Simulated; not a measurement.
**Run report: C$_{2}$H$_{2}$Ge, geometry relaxation**

C$_{2}$H$_{2}$Ge, computed with B3LYP/def2-SVP, RKS.

Figures and captions count atoms from 1; the log counts them from 0 in places.

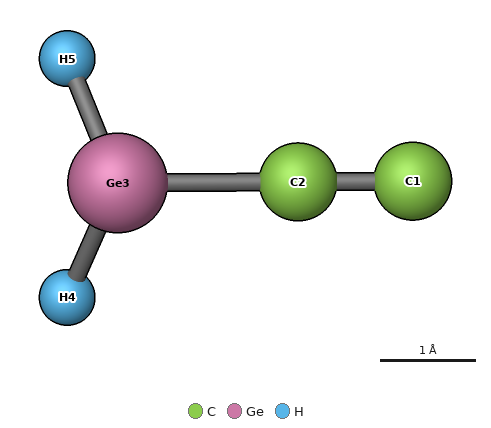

Fig. 1: The input geometry (ball-and-stick view, seen on its broad side; atoms are numbered from 1 in the order of the input). Sticks mark near contacts. Bond lengths as drawn: C–C 1.21 Å, C–Ge 1.90 Å and Ge–H 1.53 Å.

**Input file**
```yaml
crystal:
  periodic: [false, false, false]
  atoms:
    - symbol: C
      position_ang: [1.063000, -1.993700, 1.127200]
    - symbol: C
      position_ang: [0.554800, -1.039400, 0.581600]
    - symbol: Ge
      position_ang: [-0.244200, 0.461100, -0.277700]
    - symbol: H
      position_ang: [-1.482100, -0.028100, -1.035900]
    - symbol: H
      position_ang: [0.783700, 1.059700, -1.242900]
basis:
  gaussian:
    orbitals: def2-SVP
hamiltonian:
  xc: {name: B3LYP}
relax: {}
```

Command:
```bash
dft run molecule.yaml --threads 1 --pin off --max-ram 3480MiB --events-out events.jsonl --progress --plain --runs-dir runs
```

**The program's output**
```
The last accepted step is kept in runs//last_step.txt (removed where the run ends without a failure and the disk answers)
Functional definition: B3LYP
  name "B3LYP"
  parameter a0 = 0.2
  parameter ax = 0.72
  parameter ac = 0.81
  exchange = (1 - a0 - ax)*slater_x + ax*b88_x + a0*exact_x
  correlation = (1 - ac)*vwn_rpa_c + ac*lyp_c
782 factors; integrals over basis functions are off by at most 2.2e-4 eV
mean field evaluation 1: about -58600.1616 eV, gradient 5.5e1 eV
mean field evaluation 2: about -58433.7014 eV, gradient 1.8e2 eV
mean field evaluation 4: about -58592.0566 eV, gradient 6.3e1 eV
mean field evaluation 8: about -58611.0341 eV, gradient 5.7e-1 eV
mean field evaluation 16: about -58611.0499 eV, gradient 5.4e-4 eV
mean field -58611.04988785 eV, -2153.9163553822 hartree, gradient 7.1e-5 eV, S^2 0.000000; 0 other end points of the search recorded, 0 dependent functions left out
the calculation of the forces begins
reference -58611.05008815 eV, -2153.9163627431 hartree; 23, 23 occupied and 47, 47 virtual orbitals, 782 factors
relax step   1: F+E_penalty+E_count = -58611.04988785 eV  Δ(F+E_penalty+E_count) = +0.000e0 eV  max|allowed force component| = 7.240e0 eV/Å  Δτ_max = 0.0000 Å  (30 SCF iters, accepted)
these checks for a lower state are left out or cut short: starts, cluster_reference, orbital_swaps, neighbouring_geometries, increment
782 factors; integrals over basis functions are off by at most 2.6e-4 eV
mean field -58611.82279491 eV, -2153.9447591924 hartree, gradient 2.5e-5 eV, S^2 0.000000; 0 other end points of the search recorded, 0 dependent functions left out
the calculation of the forces begins
reference -58611.82299686 eV, -2153.9447666140 hartree; 23, 23 occupied and 47, 47 virtual orbitals, 782 factors
relax step   2: F+E_penalty+E_count = -58611.82279491 eV  Δ(F+E_penalty+E_count) = -7.729e-1 eV  max|allowed force component| = 1.764e0 eV/Å  Δτ_max = 0.1999 Å  (37 SCF iters, accepted)
these checks for a lower state are left out or cut short: starts, cluster_reference, orbital_swaps, neighbouring_geometries, increment
782 factors; integrals over basis functions are off by at most 3.2e-4 eV
mean field evaluation 32: about -58612.0476 eV, gradient 1.1e-2 eV
mean field -58612.04762911 eV, -2153.9530216968 hartree, gradient 2.7e-5 eV, S^2 0.000000; 0 other end points of the search recorded, 0 dependent functions left out
the calculation of the forces begins
reference -58612.04783383 eV, -2153.9530292204 hartree; 23, 23 occupied and 47, 47 virtual orbitals, 782 factors
relax step   3: F+E_penalty+E_count = -58612.04762911 eV  Δ(F+E_penalty+E_count) = -2.248e-1 eV  max|allowed force component| = 9.554e-1 eV/Å  Δτ_max = 0.1949 Å  (33 SCF iters, accepted)
these checks for a lower state are left out or cut short: starts, cluster_reference, orbital_swaps, neighbouring_geometries, increment
782 factors; integrals over basis functions are off by at most 3.2e-4 eV
mean field -58612.08747756 eV, -2153.9544861006 hartree, gradient 1.7e-5 eV, S^2 0.000000; 0 other end points of the search recorded, 0 dependent functions left out
the calculation of the forces begins
reference -58612.08768227 eV, -2153.9544936235 hartree; 23, 23 occupied and 47, 47 virtual orbitals, 782 factors
relax step   4: F+E_penalty+E_count = -58612.08747756 eV  Δ(F+E_penalty+E_count) = -3.985e-2 eV  max|allowed force component| = 1.979e-1 eV/Å  Δτ_max = 0.0829 Å  (32 SCF iters, accepted)
these checks for a lower state are left out or cut short: starts, cluster_reference, orbital_swaps, neighbouring_geometries, increment
782 factors; integrals over basis functions are off by at most 3.2e-4 eV
mean field -58612.08880453 eV, -2153.9545348659 hartree, gradient 2.7e-5 eV, S^2 0.000000; 0 other end points of the search recorded, 0 dependent functions left out
the calculation of the forces begins
reference -58612.08900923 eV, -2153.9545423882 hartree; 23, 23 occupied and 47, 47 virtual orbitals, 782 factors
relax step   5: F+E_penalty+E_count = -58612.08880453 eV  Δ(F+E_penalty+E_count) = -1.327e-3 eV  max|allowed force component| = 7.461e-2 eV/Å  Δτ_max = 0.0147 Å  (32 SCF iters, accepted)
these checks for a lower state are left out or cut short: starts, cluster_reference, orbital_swaps, neighbouring_geometries, increment
782 factors; integrals over basis functions are off by at most 3.1e-4 eV
mean field -58612.08896544 eV, -2153.9545407791 hartree, gradient 2.5e-5 eV, S^2 0.000000; 0 other end points of the search recorded, 0 dependent functions left out
the calculation of the forces begins
reference -58612.08917007 eV, -2153.9545482991 hartree; 23, 23 occupied and 47, 47 virtual orbitals, 782 factors
relax step   6: F+E_penalty+E_count = -58612.08896544 eV  Δ(F+E_penalty+E_count) = -1.609e-4 eV  max|allowed force component| = 1.256e-2 eV/Å  Δτ_max = 0.0047 Å  (33 SCF iters, accepted)
these checks for a lower state are left out or cut short: starts, cluster_reference, orbital_swaps, neighbouring_geometries, increment
782 factors; integrals over basis functions are off by at most 3.1e-4 eV
mean field -58612.08900106 eV, -2153.9545420883 hartree, gradient 2.9e-5 eV, S^2 0.000000; 0 other end points of the search recorded, 0 dependent functions left out
the calculation of the forces begins
reference -58612.08920570 eV, -2153.9545496083 hartree; 23, 23 occupied and 47, 47 virtual orbitals, 782 factors
relax step   7: F+E_penalty+E_count = -58612.08900106 eV  Δ(F+E_penalty+E_count) = -3.562e-5 eV  max|allowed force component| = 3.018e-3 eV/Å  Δτ_max = 0.0025 Å  (22 SCF iters, accepted)
782 factors; integrals over basis functions are off by at most 3.1e-4 eV
mean field evaluation 64: about -58486.7621 eV, gradient 1.6e2 eV
```

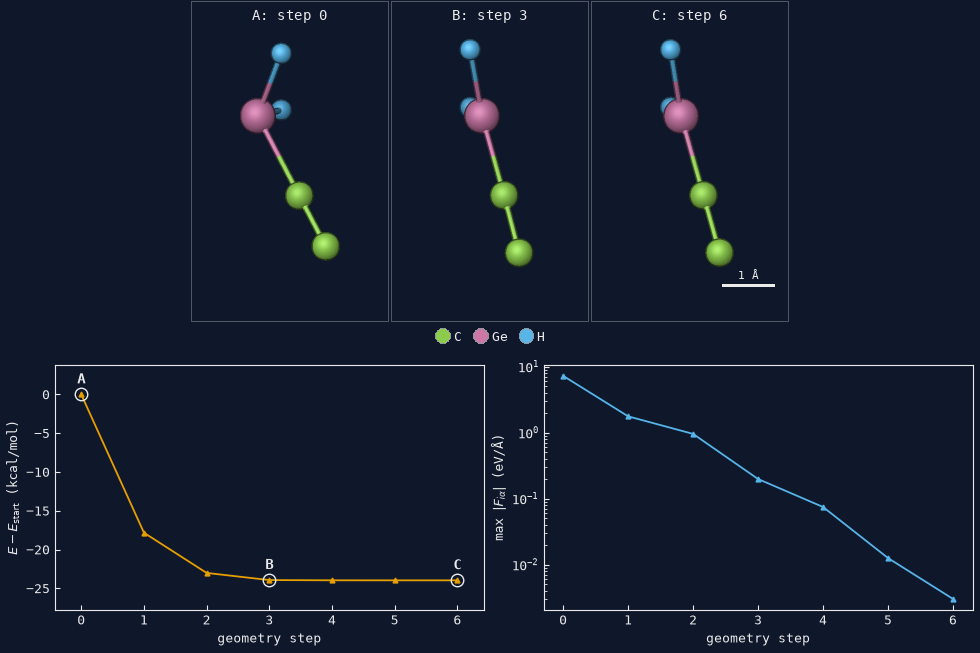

Fig. 2: Frames of the relaxation (ball-and-stick view, seen at an oblique angle) above the curves, on which the letters mark them (the first geometry is step 0 here and step 1 in the log).

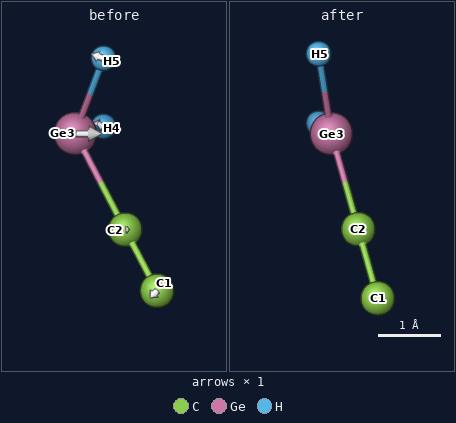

Fig. 3: Before (left) and after (right) the relaxation, at one scale (ball-and-stick view, seen at an oblique angle). The white arrows give the displacements, at true length. The energy falls by 24.0 kcal/mol in 6 geometry steps. The largest force component goes from 7.2 to 0.003 eV/Å. Ge3 moves most after the best rigid fit: 0.45 Å. By element the largest moves are Ge 0.45 Å, H 0.22 Å, C 0.18 Å. Distances before and after: C2–Ge3 1.905 → 1.769 Å, C1–C2 1.211 → 1.279 Å. Among the angles that change: C2–Ge3–H4 108.1° → 123.0°, H4–Ge3–H5 110.8° → 114.0°. (Atoms are counted from 1 in the order of the input.)

```
mean field -58612.08900106 eV, -2153.9545420883 hartree, gradient 2.9e-5 eV, S^2 0.000000; 1 other end points of the search recorded, 0 dependent functions left out
the calculation of the forces begins
reference -58612.08920570 eV, -2153.9545496083 hartree; 23, 23 occupied and 47, 47 virtual orbitals, 782 factors
Total energy: -58612.08920570 eV, -2153.9545496083 hartree
Atom 0 at     1.071360    -1.976337     1.310548 Å, force     0.001663    -0.003018     0.002487 eV/Å
Atom 1 at     0.576359    -1.094541     0.527618 Å, force    -0.001564     0.002885    -0.001927 eV/Å
Atom 2 at    -0.108406     0.125688    -0.554200 Å, force    -0.000554     0.001181    -0.002098 eV/Å
Atom 3 at    -1.588278     0.147251    -0.960159 Å, force     0.000133    -0.000536     0.000752 eV/Å
Atom 4 at     0.724164     1.257539    -1.171506 Å, force     0.000322    -0.000512     0.000785 eV/Å
Dipole moment:    -0.491894     0.876448    -0.777379 e Å
```

**Trajectory as extended XYZ (Å, eV, eV/Å), 7 frames, from step=1 to step=7**
```
5
Properties=species:S:1:pos:R:3:forces:R:3 step=1 energy=-58611.04989
C     1.0630   -1.9937    1.1272    2.7805  -5.2399   2.8873
C     0.5548   -1.0394    0.5816   -3.7743   7.2405  -3.2502
Ge   -0.2442    0.4611   -0.2777    1.5516  -3.2236   0.0447
H    -1.4821   -0.0281   -1.0359   -0.5866   0.4637   0.1874
H     0.7837    1.0597   -1.2429    0.0288   0.7593   0.1308
5
Properties=species:S:1:pos:R:3:forces:R:3 step=2 energy=-58611.82280
C     1.0865   -2.0268    1.2104    0.1650  -0.3007   0.2249
C     0.5584   -1.0453    0.5905   -0.8017   1.5356  -0.7038
Ge   -0.1832    0.3115   -0.3955    0.8251  -1.7643  -0.2413
H    -1.5926    0.0343   -1.0170    0.2816   0.4451   0.3258
H     0.8061    1.1859   -1.2362   -0.4699   0.0844   0.3944
5
Properties=species:S:1:pos:R:3:forces:R:3 step=3 energy=-58612.04763
C     1.0793   -2.0027    1.2592   -0.2087   0.3880  -0.2439
C     0.5587   -1.0497    0.5707    0.4445  -0.7910   0.7078
Ge   -0.1193    0.1590   -0.4986   -0.3537   0.5549  -0.9554
H    -1.6120    0.1050   -0.9807    0.5099   0.1405   0.2045
H     0.7684    1.2479   -1.1983   -0.3921  -0.2925   0.2869
5
Properties=species:S:1:pos:R:3:forces:R:3 step=4 energy=-58612.08748
C     1.0693   -1.9705    1.3202    0.0687  -0.1231   0.1062
C     0.5799   -1.1035    0.5210   -0.1086   0.1910  -0.1979
Ge   -0.1047    0.1158   -0.5678    0.0006   0.0156   0.0971
H    -1.5931    0.1525   -0.9546    0.0629  -0.0204  -0.0071
H     0.7237    1.2653   -1.1666   -0.0235  -0.0631   0.0017
5
Properties=species:S:1:pos:R:3:forces:R:3 step=5 energy=-58612.08880
C     1.0709   -1.9749    1.3132    0.0271  -0.0488   0.0414
C     0.5776   -1.0977    0.5255   -0.0416   0.0746  -0.0670
Ge   -0.1078    0.1241   -0.5561   -0.0057   0.0119   0.0018
H    -1.5911    0.1478   -0.9593    0.0449  -0.0019   0.0086
H     0.7256    1.2602   -1.1711   -0.0248  -0.0358   0.0152
5
Properties=species:S:1:pos:R:3:forces:R:3 step=6 energy=-58612.08897
C     1.0718   -1.9771    1.3110   -0.0005   0.0009  -0.0008
C     0.5766   -1.0949    0.5284    0.0001  -0.0006   0.0002
Ge   -0.1080    0.1249   -0.5538   -0.0019   0.0046  -0.0032
H    -1.5870    0.1491   -0.9612   -0.0103  -0.0079   0.0029
H     0.7218    1.2576   -1.1721    0.0126   0.0030   0.0009
5
Properties=species:S:1:pos:R:3:forces:R:3 step=7 energy=-58612.08900
C     1.0714   -1.9763    1.3105    0.0017  -0.0030   0.0025
C     0.5764   -1.0945    0.5276   -0.0016   0.0029  -0.0019
Ge   -0.1084    0.1257   -0.5542   -0.0006   0.0012  -0.0021
H    -1.5883    0.1473   -0.9602    0.0001  -0.0005   0.0008
H     0.7242    1.2575   -1.1715    0.0003  -0.0005   0.0008
```

**Summary**

```json
{"quantity": "outcome", "value": "converged"}
{"quantity": "total energy", "value": "−2153.954550 hartree"}
{"quantity": "basis functions", "value": "70"}
{"quantity": "largest force", "value": "0.004 eV/Å"}
{"quantity": "SCF solution under orbital rotations", "value": "stable"}
{"quantity": "dipole moment", "value": "6.10 D"}
{"quantity": "hardware", "value": "1 thread of Intel Xeon (Granite Rapids), 32 GiB of memory available, shared host"}
{"quantity": "wall time", "value": "11 s"}
{"quantity": "peak memory", "value": "0.15 GiB"}
```
